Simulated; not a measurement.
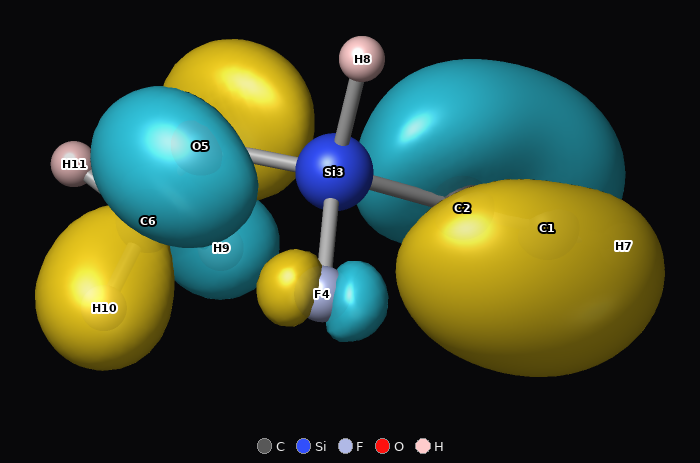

Figure 1: C3H5FOSi. The HOMO at ±0.08 Å⁻³ᐟ² (yellow and cyan are the two phases), seen from one side.

Geometry: PBE0-D4/def2-TZVP.

Theory: RKS PBE0-D4/def2-TZVPP.

```xyz
11

C     1.4833   -1.0243    1.9070
C     0.7833   -1.0540    0.9256
Si   -0.3185   -1.1048   -0.5238
F     0.6148   -1.3273   -1.7953
O    -1.1546    0.2731   -0.6526
C    -0.6346    1.5838   -0.5568
H     2.1064   -1.0018    2.7721
H    -1.2884   -2.2069   -0.4602
H     0.0599    1.6757    0.2841
H    -0.1168    1.8621   -1.4787
H    -1.4696    2.2674   -0.4009
```

### Describe this orbital and give its energy.

By Hirshfeld shares it lies mainly on C1 (about 30 %), C2 (about 30 %) and O5 (about 20 %); π-bonding across C1–C2. Its energy is −8.58 eV.

A run of the PBE0-D4/def2-TZVPP single point behind this (11 atoms in its input) took 3.5 s (wall time) on 4 threads of Arm Neoverse V1. The host was shared with other jobs. The program was a development build.
